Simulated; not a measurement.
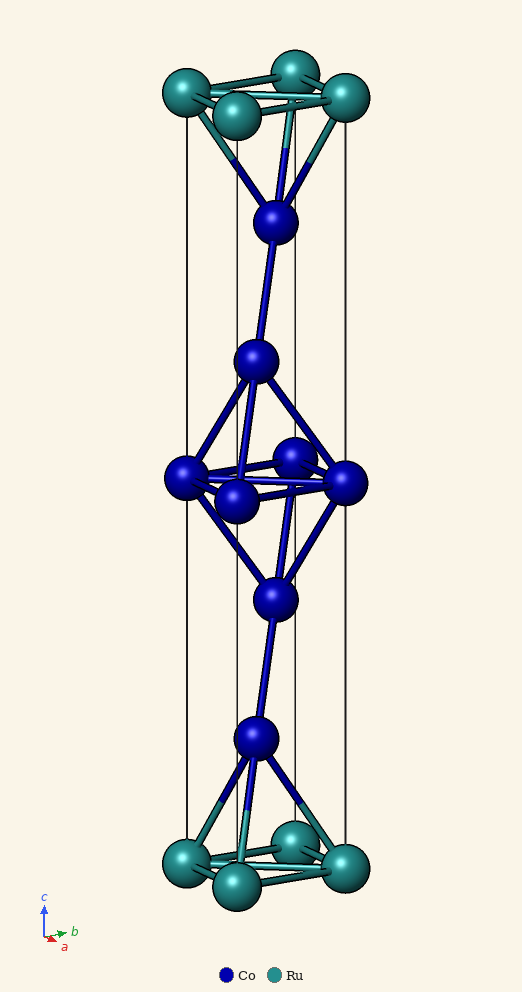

The crystal in a ball-and-stick representation, seen slightly off an axis. One conventional unit cell is framed, with atoms on its boundary repeated. Cell: a = 2.55 Å, b = 2.55 Å, c = 12.28 Å, α = 90.00°, β = 90.00°, γ = 120.00°.

The structure was taken from a structure type filled with these elements by a generator (whether the compound takes this form wasn't checked). Earlier steps of the study, as a rule a relaxation of our own, may have changed the cell and positions, so they can lie some per cent off the listed ones. It went into a calculation with the program.

Q: Give a description of the structure.

A: Formula: Co₅Ru. The lattice is primitive hexagonal and the space group P-3m1 (No. 164). Counting shared atoms by their share gives 5 Co, 1 Ru, or 6 atoms. The neighbours of Ru are six Co and six Ru in a cuboctahedral arrangement (about 2.6 Å to Co, 2.6 Å to Ru). Co takes three kinds of site: 2d with nine Co and three Ru in a cuboctahedral arrangement (about 2.5 to 2.6 Å to Co, 2.6 Å to Ru); 2d with twelve Co in a cuboctahedral arrangement at about 2.5 to 2.6 Å; 1b with twelve Co in a cuboctahedral arrangement at about 2.5 to 2.6 Å. The bonds build a three-dimensional framework.

The calculation used DFT PBE, scalar-relativistic, plane waves, PAW, with a kinetic-energy cutoff of 420 eV, k-grid 18×18×4, Gaussian smearing of 0.1 eV, collinear spins.

Q: Which atoms carry magnetic moments in this run, and how do they order?

A: The state reached is ferromagnetic. Sizes: Co 1.5 to 1.8 μB; net moment 7.8 μB in the run's cell of 6 atoms.

Q: What is the electronic character?

A: A metal: bands cross the Fermi level.

Q: What are the atomic charges by Bader's partition?

A: Co 0.00 to +0.05 e; Ru -0.11 e.

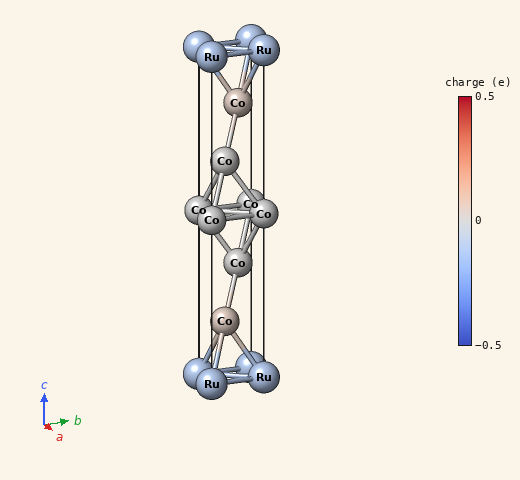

The atoms coloured by those charges. The run's cell of 6 atoms is drawn.

Q: Can this geometry be taken as optimised?

A: Yes. All forces vanish to within 0.01 eV/Å. The pressure is 0.0 GPa, close to zero.

Time and hardware: the run behind this (6 atoms in its input, 2 SCF iterations) took 2 min of wall time on 4 threads of AMD EPYC (Zen 3), with a peak memory of 1.2 GiB. Command: `dft run input.yaml --threads 4 --pin off --max-ram 8192MiB --backend cpu --events-out ev --progress --plain --runs-dir out`. The host was shared with other jobs. The program was a development build.
